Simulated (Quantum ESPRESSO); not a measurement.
# Band gap under strain: 2H-WS₂ monolayer

Runs of 2H-WS₂ monolayer, by PBE in Quantum ESPRESSO; each point is a run of its own. Spin–orbit coupling is left out.

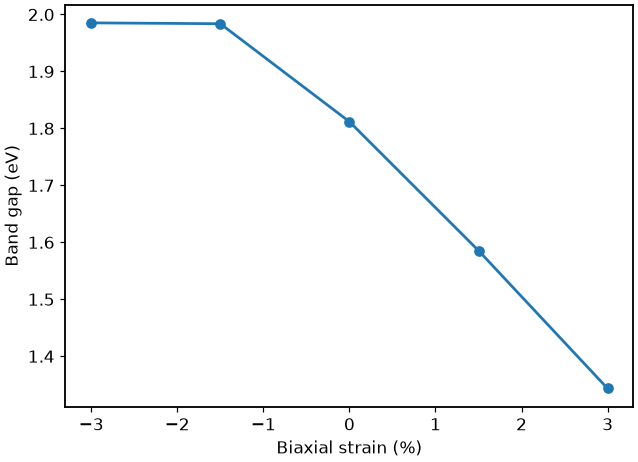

The gap is 1.81 eV in the starting cell, from which the strain counts, 1.99 eV at −3 % and 1.34 eV at +3 %. The gaps are taken between the mesh's k-points, so a finer mesh can make them a little smaller.

```
Biaxial strain (%)  Band gap (eV)
                −3           1.99
              −1.5           1.98
                 0           1.81
               1.5           1.59
                 3           1.34
```

Values given without a source come from calculations.

Measured cost: 4.2 min on 2 MPI ranks of Arm Neoverse V2, shared host (Quantum ESPRESSO, whole script of 5 runs, PBE, WS2, k-mesh 12×12×1, cutoff 40 Ry).

[This study's Quantum ESPRESSO runs used version 7.5.]
